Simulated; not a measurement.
## Electronic structure of Cl$_{2}$H$_{2}$O$_{3}$Sn$_{2}$ (SMILES [OH][Sn]([OH])([Cl])[O][Sn][Cl]) in real space

| atom | x (Å) | y (Å) | z (Å) |
| --- | --- | --- | --- |
| Cl | 0.5102 | 1.9066 | 0.0473 |
| Cl | -0.2704 | -1.5775 | -2.3485 |
| O | 1.6578 | -1.5361 | 0.3023 |
| O | 0.5288 | -0.1795 | 2.9567 |
| O | -1.5952 | -0.8222 | 0.6523 |
| Sn | 0.2960 | -0.2534 | 0.9820 |
| Sn | -2.3689 | -1.5451 | -1.0513 |
| H | 1.4126 | -1.7033 | -0.6367 |
| H | 1.4409 | -0.4738 | 3.1563 |

Geometry: PBE-D3(BJ)/def2-SVP; core potentials replace the inner electrons of Sn.

All numbers below come from an electronic-structure code, isolated molecule in a Gaussian basis; Kohn-Sham density functional theory, functional PBE0.

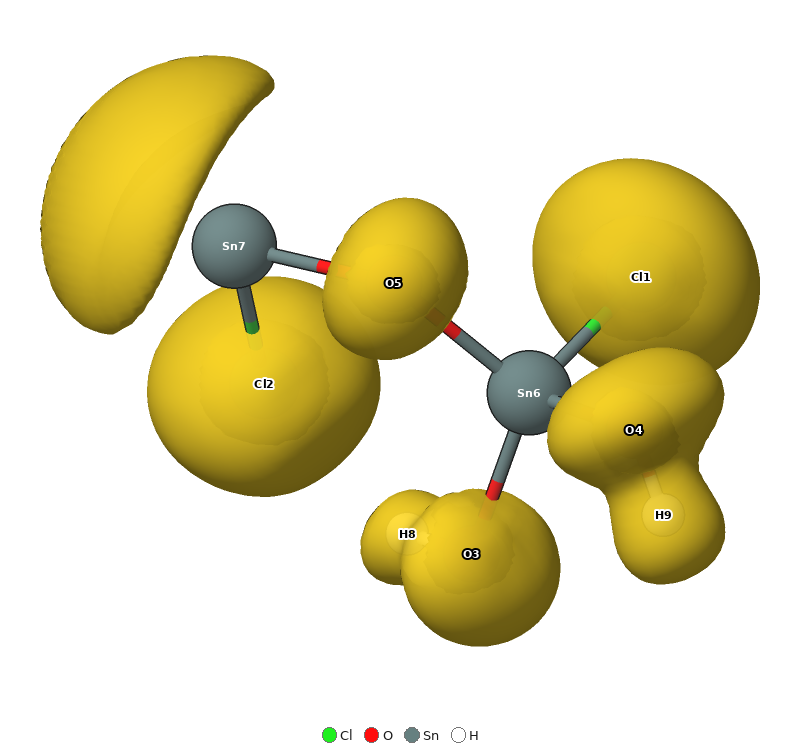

Figure 1. Isosurface of the electron localisation function at 0.75 (yellow), seen at a tilt. Core shells and regions of very low density are left out.

> Describe the localisation domains.

At this value the surface marks out one lobe on Sn, pointing away from the bonds (lone pairs), two regions wrapped around Cl (the valence shell of each), one region wrapped around O (its valence shell) and two joined regions spread over several atoms (H, O), in which their bonds and any lone pairs are merged.


Sn–O (1.99 Å): the ELF peaks at about 0.85 in the valence shell of O, 0.6 Å from its nucleus, and drops to about 0.15 between the two atoms. Sn–Cl (2.36 Å): the ELF peaks at about 0.85 in the valence shell of Cl, 0.9 Å from its nucleus, and drops to about 0.15 between the two atoms.

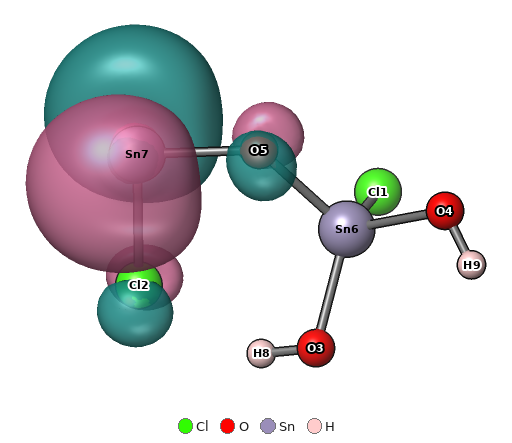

Figure 2. The LUMO at ±0.1 Å⁻³ᐟ² (teal and pink are the two phases), seen at a tilt.

> Describe this orbital and give its energy.

By Hirshfeld shares it lies mainly on Sn7 (about 85 %), O5 (about 5 %) and Cl2 (about 5 %). Its energy is −3.24 eV.

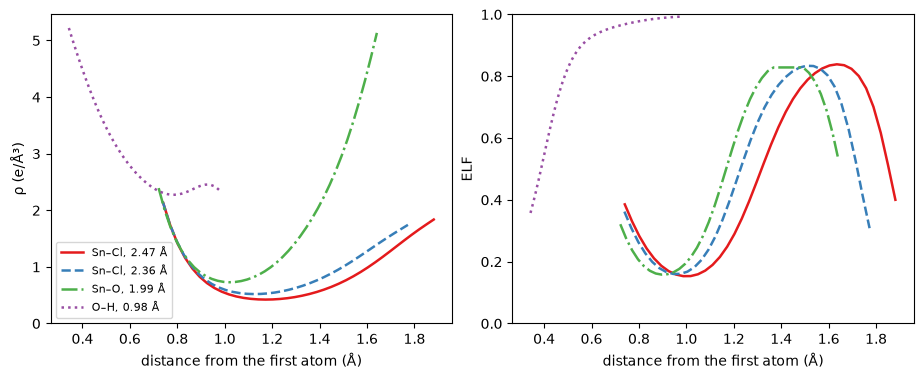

Figure 3. Electron density and electron localisation function along straight lines between neighbouring atoms. The curves leave out the atomic cores.

> Compare the contacts.

Sn–Cl (2.47 Å): ρ at the midpoint is about 0.43 e/Å³; the ELF peaks at about 0.85 in the valence shell of Cl, 0.8 Å from its nucleus, and drops to about 0.15 between the two atoms.
Sn–Cl (2.36 Å): ρ is about 0.53 e/Å³ halfway; the ELF peaks at about 0.85 in the valence shell of Cl, 0.9 Å from its nucleus, and drops to about 0.15 between the two atoms.
Sn–O (1.99 Å): the density is about 0.74 e/Å³ at the midpoint; the ELF peaks at about 0.85 in the valence shell of O, 0.6 Å from its nucleus, and drops to about 0.15 between the two atoms.
O–H (0.98 Å): ρ at the midpoint is about 3.6 e/Å³; the ELF climbs to about 1 towards the hydrogen, as it does in any bond to H; a covalent bond by its length.

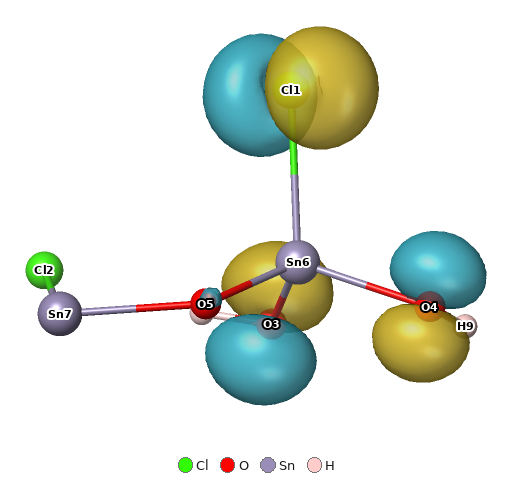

Figure 4. The HOMO−1 at ±0.15 Å⁻³ᐟ² (yellow and cyan are the two phases), seen from one side.

> Where does this orbital lie, and at what energy?

Its weight (Hirshfeld) is mainly on Cl1 (about 35 %), O3 (about 35 %) and O4 (about 20 %); largely a combination of lone pairs on Cl1, O3 and O4. Its energy is −9.10 eV.

Cost: the run behind this (9 atoms in its input) took 29 s of wall time on 2 threads of Intel Xeon at 2.5 GHz (Skylake/Cascade Lake). The command was `dft run input.yaml --threads 2 --pin off --max-ram 4350MiB --events-out events.jsonl --progress --plain --runs-dir runs`. The host was shared with other jobs. The program was a development build.
